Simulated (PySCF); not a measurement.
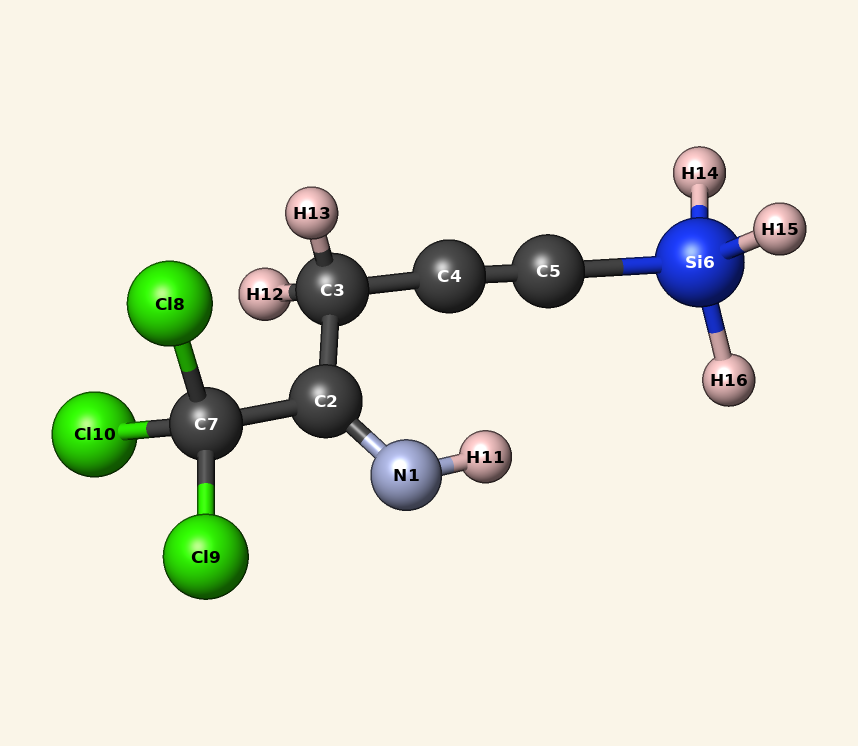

Every bond is drawn as one stick. Computed geometry: GFN2-xTB optimisation. No frequency run is at hand to confirm it as a minimum. Computed with PBE0/pcSseg-1 (PySCF 2.14.0).

**Which bond between heavy atoms has the highest Mayer bond order?**

C4–C5, 2.42, at a length of 1.205 Å.

**Which bond between heavy atoms has the lowest Mayer bond order?**

C2–C7, 0.77, at 1.513 Å.

List the Mayer bond orders of N1–C2, C2–C3, C2–C7, C3–C4, C4–C5, C5–Si6, C7–Cl8, C7–Cl9, C7–Cl10 (bonds between heavy atoms, one of each equivalent set). Atoms whose distances differ by more than 0.02 Å in this geometry are listed apart.

| bond | Mayer order | length (Å) |
| --- | --- | --- |
| N1–C2 | 2.18 | 1.252 |
| C2–C3 | 0.92 | 1.513 |
| C2–C7 | 0.77 | 1.513 |
| C3–C4 | 1.20 | 1.449 |
| C4–C5 | 2.42 | 1.205 |
| C5–Si6 | 1.01 | 1.850 |
| C7–Cl8 | 1.05 | 1.783 |
| C7–Cl9 | 1.11 | 1.765 |
| C7–Cl10 | 1.05 | 1.783 |

The geometry is semi-empirical. Around Si such bond lengths and angles can be off by a tenth of an ångström or more and by several degrees, and values that hang on the shape move with them.

Run time: the PBE0/pcSseg-1 NMR shielding run behind this (16 atoms in its input) took 59 s of wall time on one thread of Arm Neoverse V2, with a peak memory of 1 GiB. The host was shared with other jobs.
